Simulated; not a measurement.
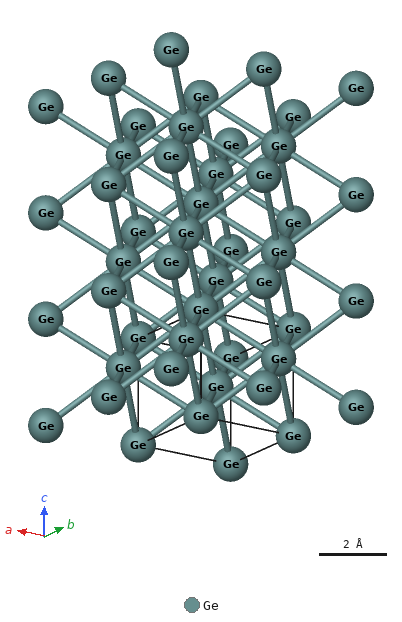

The input geometry (ball-and-stick view of the cell 2 times as large as that of the calculation, set on its symmetry axes, repeated 2 × 2 × 3, seen at an oblique angle).

## Geometry relaxation, with input and output: Ge

- system: Ge (Im-3m, 1 atom in the cell)
- method: DFT, PBE, PAW with the program's default frozen-core files, scalar-relativistic, no spin polarisation

The structure was built on a prototype by a generator; it need not be a known phase. It belongs to a series of runs on one base structure; here: cell relaxed at zero pressure.

The input:
```yaml
crystal:
  lattice:
    - [-1.6809877034, 1.6809877034, 1.6809877034]
    - [1.6809877034, -1.6809877034, 1.6809877034]
    - [1.6809877034, 1.6809877034, -1.6809877034]
  atoms:
    - { symbol: Ge, position: [0.0, 0.0, 0.0] }
kpoints:
  mp_grid: { grid: [16, 16, 16] }
scf:
  occupations: { method: fermi_dirac, width: 0.05 }
hamiltonian:
  xc: pbe
  pseudopotentials: { kind: paw }
output:
  forces: true
  stress: true
relax:
  f_tol: 0.005
  max_steps: 40
  cell: {}
```

Command:
```bash
dft run input.yaml --threads 1 --pin off --max-ram 3584MiB --backend cpu --events-out ev --progress --plain --runs-dir out
```

The program's output:
```
Engine: dft, aarch64-unknown-linux-gnu
Pseudopotentials: kind: paw
Pseudopotential: Ge, paw, valence charge 14, recommended cutoff 420 eV (normal), Ge.paw
Functional definition: PBE
  parameter kappa = 0.804
  parameter beta = 0.06672455060314922
  exchange = pbe_x(kappa = kappa, mu = beta*pi^2/3)
  correlation = pbe_c(beta = beta)
Crystal: 1 atoms, lattice volume = 19.000 Å³
Basis set: ecut = 420 eV, 369 PW (Γ), exchange–correlation on 40×40×40 points (8 copies of the dense FFT grid, shifted against one another)
Bands: 11, of which v1, the nominal top of the filled ones, is band 7 counted from 1 (6 counted from 0)
Symmetry: 48 space group operations
Space group: Im-3m (ITA 229), of the structure as read, at distance tolerance 2.7e-5 Å
k-points: 145 of 4096
Non-local potential: Ge, projectors of the file, l = 0: 2, l = 1: 2, l = 2: 3, l = 3: 1
PAW form: soft (Blöchl's): semilocal exchange-correlation on the pseudo side does not see the compensation charge
PAW one-centre angular grid: Ge, 590 points (default); XC on 64 Gauss nodes
Initial density: superposition of atomic densities (neutral atoms: chi_scale 0, normalization atom), corrected by the library's trained network
Initial wavefunctions: pseudopotential atomic-orbital guess
Functional: x = pbe(κ = 0.804, μ = 0.2195149727645171), c = pbe(β = 0.06672455060314922)
SCF iter   1: F=—  HF=-4294.643616 eV  |F-HF|=—  |Δ(HF+E_count)|=         —  Δρ=6.98e-4  dr2=2.26e-5  ethr=1.77e-3  ⟨swp⟩=5.5  Hψ=8948  notcnv=0
preconditioner: auto → none  [metal: Δε(μ)=0.013 eV  Ē_g=27.039 eV  σ=0.050 eV  W_gap=0.06  n_scr=0 (ndim 8)  ℏωp=31.9 eV  f_vac=0.000  D(μ)=0.64/eV (n_scr^D=0)]
SCF iter   2: F=—  HF=-4294.643519 eV  |F-HF|=—  |Δ(HF+E_count)|=   9.62e-5  Δρ=3.71e-4  dr2=8.43e-6  ethr=1.61e-7  ⟨swp⟩=2.1  Hψ=3797  notcnv=0
SCF iter   3: F=—  HF=-4294.643539 eV  |F-HF|=—  |Δ(HF+E_count)|=   2.01e-5  Δρ=1.45e-4  dr2=1.07e-6  ethr=6.02e-8  ⟨swp⟩=2.0  Hψ=2583  notcnv=0
SCF iter   4: F=—  HF=-4294.643543 eV  |F-HF|=—  |Δ(HF+E_count)|=   3.31e-6  Δρ=2.94e-5  dr2=1.58e-7  ethr=7.67e-9  ⟨swp⟩=3.0  Hψ=2615  notcnv=0
iter 5 did not close the SCF: its close was put off for the readings that it lacked (scf_convergence_deferred on its scf_iter line)
SCF iter   5: F=-4294.643543 eV  HF=-4294.643543 eV  |F-HF|=6.78e-8  |Δ(HF+E_count)|=   1.14e-7  Δρ=1.41e-5  dr2=3.87e-8  ethr=1.13e-9  ⟨swp⟩=2.4  Hψ=2583  notcnv=0
SCF iter   6: F=-4294.643543 eV  HF=-4294.643543 eV  |F-HF|=4.22e-10  |Δ(HF+E_count)|=   3.12e-8  Δρ=1.09e-6  dr2=2.29e-10  ethr=2.77e-10  ⟨swp⟩=2.0  Hψ=5084  notcnv=0
SCF 1 converged in 6 iterations: F = -4294.643543 eV  dr2 = 2.29e-10
  greatest PAW one-centre occupation: 0.998 electrons in one spin orbital (limit 2), on the Ge atom at site 0 (counted from 0), in its partial waves of l = 2
relax step   1: F+E_penalty+E_count = -4294.64354264 eV  Δ(F+E_penalty+E_count) = +0.000e0 eV  max|allowed force component| = 0.000e0 eV/Å  Δτ_max = 0.0000 Å  P = +1.292 GPa  Ω = 19.000 Å³  (6 SCF iters, dr2 threshold 1.00e-7 eV, accepted)
Crystal: 1 atoms, lattice volume = 19.492 Å³
Basis set: ecut = 420 eV, 381 PW (Γ), exchange–correlation on 40×40×40 points (8 copies of the dense FFT grid, shifted against one another)
Initial density: handed on by an earlier stage of this run
Initial wavefunctions: those handed on with the density
iter 1 solved again at ethr=1.25e-7 eV; its pass at ethr=3.10e-3 eV (dr2=1.75e-5 eV) is discarded
SCF iter   1: F=—  HF=-4294.644814 eV  |F-HF|=—  |Δ(HF+E_count)|=         —  Δρ=4.78e-4  dr2=2.36e-5  ethr=1.25e-7  ⟨swp⟩=2.2  Hψ=12708  notcnv=0
preconditioner: auto → none  [metal: Δε(μ)=0.016 eV  Ē_g=26.902 eV  σ=0.050 eV  W_gap=0.08  n_scr=0 (ndim 8)  ℏωp=31.5 eV  f_vac=0.000  D(μ)=0.56/eV (n_scr^D=0)]
SCF iter   2: F=—  HF=-4294.644825 eV  |F-HF|=—  |Δ(HF+E_count)|=   1.16e-5  Δρ=2.53e-4  dr2=4.93e-6  ethr=1.25e-7  ⟨swp⟩=2.9  Hψ=2395  notcnv=0
SCF iter   3: F=—  HF=-4294.644829 eV  |F-HF|=—  |Δ(HF+E_count)|=   4.07e-6  Δρ=3.24e-5  dr2=1.48e-7  ethr=3.52e-8  ⟨swp⟩=2.0  Hψ=2468  notcnv=0
SCF iter   4: F=-4294.644829 eV  HF=-4294.644829 eV  |F-HF|=4.02e-9  |Δ(HF+E_count)|=   1.53e-7  Δρ=7.60e-6  dr2=1.16e-8  ethr=7.14e-10  ⟨swp⟩=4.0  Hψ=5134  notcnv=0
SCF 2 converged in 4 iterations: F = -4294.644829 eV  dr2 = 1.16e-8
relax step   2: F+E_penalty+E_count = -4294.64482926 eV  Δ(F+E_penalty+E_count) = -1.287e-3 eV  max|allowed force component| = 0.000e0 eV/Å  Δτ_max = 0.0000 Å  P = -0.359 GPa  Ω = 19.492 Å³  energy of the carried Pulay correction = -1.011e-4 eV  (4 SCF iters, dr2 threshold 1.00e-7 eV, accepted)
Crystal: 1 atoms, lattice volume = 19.383 Å³
iter 1 solved again at ethr=5.17e-9 eV; its pass at ethr=3.10e-3 eV (dr2=7.24e-7 eV) is discarded
SCF iter   1: F=—  HF=-4294.644971 eV  |F-HF|=—  |Δ(HF+E_count)|=         —  Δρ=9.87e-5  dr2=1.08e-6  ethr=5.17e-9  ⟨swp⟩=2.2  Hψ=11865  notcnv=0
preconditioner: auto → none  [metal: Δε(μ)=0.018 eV  Ē_g=26.925 eV  σ=0.050 eV  W_gap=0.09  n_scr=0 (ndim 8)  ℏωp=31.6 eV  f_vac=0.000  D(μ)=0.57/eV (n_scr^D=0)]
SCF iter   2: F=—  HF=-4294.644977 eV  |F-HF|=—  |Δ(HF+E_count)|=   5.85e-6  Δρ=5.13e-5  dr2=2.10e-7  ethr=5.17e-9  ⟨swp⟩=2.9  Hψ=2418  notcnv=0
SCF iter   3: F=-4294.644977 eV  HF=-4294.644977 eV  |F-HF|=1.76e-8  |Δ(HF+E_count)|=   1.53e-7  Δρ=6.99e-6  dr2=6.77e-9  ethr=7.14e-10  ⟨swp⟩=3.9  Hψ=4471  notcnv=0
SCF 3 converged in 3 iterations: F = -4294.644977 eV  dr2 = 6.77e-9
relax step   3: F+E_penalty+E_count = -4294.64497680 eV  Δ(F+E_penalty+E_count) = -1.475e-4 eV  max|allowed force component| = 0.000e0 eV/Å  Δτ_max = 0.0000 Å  P = -0.008 GPa  Ω = 19.383 Å³  energy of the carried Pulay correction = -7.887e-5 eV  (3 SCF iters, dr2 threshold 1.00e-7 eV, accepted)
Initial wavefunctions: pseudopotential atomic-orbital guess (no wavefunctions were taken with the density)
iter 1 solved again at ethr=1.37e-8 eV; its pass at ethr=3.10e-3 eV (dr2=1.92e-6 eV) is discarded
SCF iter   1: F=—  HF=-4294.645054 eV  |F-HF|=—  |Δ(HF+E_count)|=         —  Δρ=1.30e-5  dr2=6.36e-9  ethr=1.37e-8  ⟨swp⟩=3.0  Hψ=12924  notcnv=0
preconditioner: auto → none  [metal: Δε(μ)=0.018 eV  Ē_g=26.926 eV  σ=0.050 eV  W_gap=0.09  n_scr=0 (ndim 8)  ℏωp=31.6 eV  f_vac=0.000  D(μ)=0.57/eV (n_scr^D=0)]
SCF iter   2: F=—  HF=-4294.645059 eV  |F-HF|=—  |Δ(HF+E_count)|=   5.63e-6  Δρ=1.26e-5  dr2=1.17e-8  ethr=4.54e-11  ⟨swp⟩=2.0  Hψ=2621  notcnv=0
SCF iter   3: F=—  HF=-4294.645059 eV  |F-HF|=—  |Δ(HF+E_count)|=   9.34e-9  Δρ=4.06e-6  dr2=8.63e-10  ethr=4.54e-11  ⟨swp⟩=2.1  Hψ=2440  notcnv=0
SCF iter   4: F=—  HF=-4294.645059 eV  |F-HF|=—  |Δ(HF+E_count)|=   2.09e-9  Δρ=3.79e-7  dr2=1.15e-11  ethr=6.17e-12  ⟨swp⟩=2.0  Hψ=2611  notcnv=0
SCF iter   5: F=-4294.645059 eV  HF=-4294.645059 eV  |F-HF|=0.00e0  |Δ(HF+E_count)|=  5.46e-12  Δρ=1.96e-8  dr2=2.61e-14  ethr=1.00e-12  ⟨swp⟩=4.7  Hψ=4965  notcnv=0
SCF 4 converged in 5 iterations: F = -4294.645059 eV  dr2 = 2.61e-14
relax step   4: F+E_penalty+E_count = -4294.64505942 eV  Δ(F+E_penalty+E_count) = -8.263e-5 eV  max|allowed force component| = 0.000e0 eV/Å  Δτ_max = 0.0000 Å  P = -0.007 GPa  Ω = 19.383 Å³  stress off target by 7.16e-3 GPa  SCF on the basis re-selected at this cell (its energy is not comparable with the rows above)  (5 SCF iters)
```

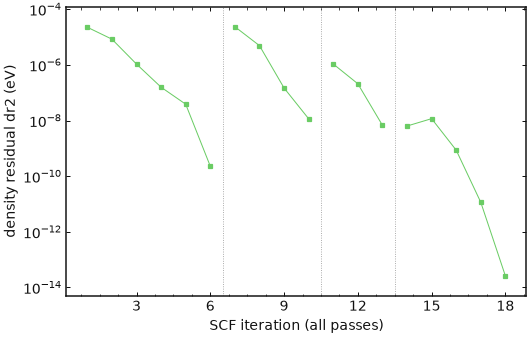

Convergence of the self-consistent field: density residual dr2 against the SCF iteration. The dotted lines part the SCF passes of the relaxation: geometry steps, rejected trials and re-solves on a re-selected basis. The passes take 6, 4, 3 and 5 iterations.

```
basis re-selected at this cell: Δ(F+E_penalty+E_count) = -8.263e-5 eV, ΔP = +0.000 GPa vs the last step (what re-selecting the basis moved, of the pressure what is left beyond the Pulay correction that the steps carried, after the strain that the cell walked since its last selection, with what the two solves' SCF thresholds leave and, on support functions, any second-order correction that the steps lacked; it is no measure of the basis error at this ecutwfc). This SCF's stress stands 7.16e-3 GPa from its target on what of the cell is left free (relax.cell.stress_tol is 5.00e-2 GPa) and its largest allowed force component is 0.00e0 eV/Å (relax.f_tol is 5.00e-3 eV/Å): within both
SCF converged after 5 iterations
Free energy (F): -4294.645059 eV
Harris-Foulkes:  -4294.645059 eV  (|F-HF|=0.00e0)
Internal energy: -4294.640311 eV  (E = F + TS)
E sigma→0 (E₀):  -4294.642685 eV
Entropy (-TS):   -0.004748 eV (-4.748 meV/atom)
Fermi energy:    10.672123 eV
--- Per-component energies (eV) ---
  E_band       = -118.136620
  E_kinetic    = 109.854388
  E_local      = -2148.197954  (includes V_loc(G=0)·N_el)
  E_nonlocal   = 414.829183
  E_hartree    = 937.702891
  E_xc         = -75.467492
  E_vxc        = -64.327845  (∫ρ·V_xc dr)
  E_paw        = -2015.943965  (= ΣΔE_a)
  E_vpaw       = -305.700435  (= ΣTr[D̂ρ^β])
  E_aug_tail   = 0.000264  (compensation charges beyond the density's cutoff)
  E_ewald      = -1517.417627
  E_smearing   = -0.004748  (= −TS)
  E_closure    = 0.000000  (closes the sum)
  Σ components = -4294.645059   (vs F -4294.645059, Δ=0.00e0)
--- Forces (eV/Å), atoms counted from 1 ---
  atom   1  Ge    -0.00000000     0.00000000     0.00000000
  max |Σ_I F_I| component: 1.36e-31 eV/Å
--- Stress (GPa, compression-positive) ---
       -0.007162       0.000000       0.000000
        0.000000      -0.007162       0.000000
       -0.000000       0.000000      -0.007162
  P = ⅓ Tr σ = -0.0072 GPa (-0.072 kbar)
--- Relaxed structure (3 steps of the walk, 3 accepted, 1 SCFs on fresh bases) ---
  F+E_penalty+E_count = -4294.64505942 eV   max|allowed force component| = 0.000e0 eV/Å   (the final SCF, on the basis selected at the relaxed cell)
  cell:  # Å, volume = 19.3829 Å³
    - [-1.6922038186337764, 1.6922038186337764, 1.6922038186337764]
    - [1.6922038186337764, -1.6922038186337764, 1.6922038186337764]
    - [1.6922038186337764, 1.6922038186337764, -1.6922038186337764]
  atoms:
    - { symbol: Ge, position: [0.0, 0.0, 0.0] }
```

Trajectory as extended XYZ (Å, eV, eV/Å), 4 frames, from step=1 to step=4:
```
1
Lattice="-1.6810 1.6810 1.6810 1.6810 -1.6810 1.6810 1.6810 1.6810 -1.6810" Properties=species:S:1:pos:R:3:forces:R:3 step=1 energy=-4294.64354 pressure_GPa=1.29
Ge    0.0000    0.0000    0.0000    0.0000   0.0000   0.0000
1
Lattice="-1.6954 1.6954 1.6954 1.6954 -1.6954 1.6954 1.6954 1.6954 -1.6954" Properties=species:S:1:pos:R:3:forces:R:3 step=2 energy=-4294.64483 pressure_GPa=-0.36
Ge    0.0000    0.0000    0.0000    0.0000   0.0000   0.0000
1
Lattice="-1.6922 1.6922 1.6922 1.6922 -1.6922 1.6922 1.6922 1.6922 -1.6922" Properties=species:S:1:pos:R:3:forces:R:3 step=3 energy=-4294.64498 pressure_GPa=-0.01
Ge    0.0000    0.0000    0.0000    0.0000   0.0000   0.0000
1
Lattice="-1.6922 1.6922 1.6922 1.6922 -1.6922 1.6922 1.6922 1.6922 -1.6922" Properties=species:S:1:pos:R:3:forces:R:3 step=4 energy=-4294.64506 pressure_GPa=-0.01
Ge    0.0000    0.0000    0.0000    0.0000   0.0000   0.0000
```

Summary:

```tsv
quantity	value
outcome	converged
space group (tolerance 0.01 Å)	Im-3m (229)
electrons treated	14
free energy	−4294.6451 eV
Fermi energy	10.672 eV
pressure	−0.01 GPa
final volume	19.38 Å³
largest force (length of the vector) at the end	under 0.001 eV/Å
final cell	a = 2.931 Å, b = 2.931 Å, c = 2.931 Å, α = 109.47°, β = 109.47°, γ = 109.47°
hardware	1 thread of Arm Neoverse V1, 24 GiB of memory available, shared host
wall time	6.1 s
peak memory	0.3 GiB
```
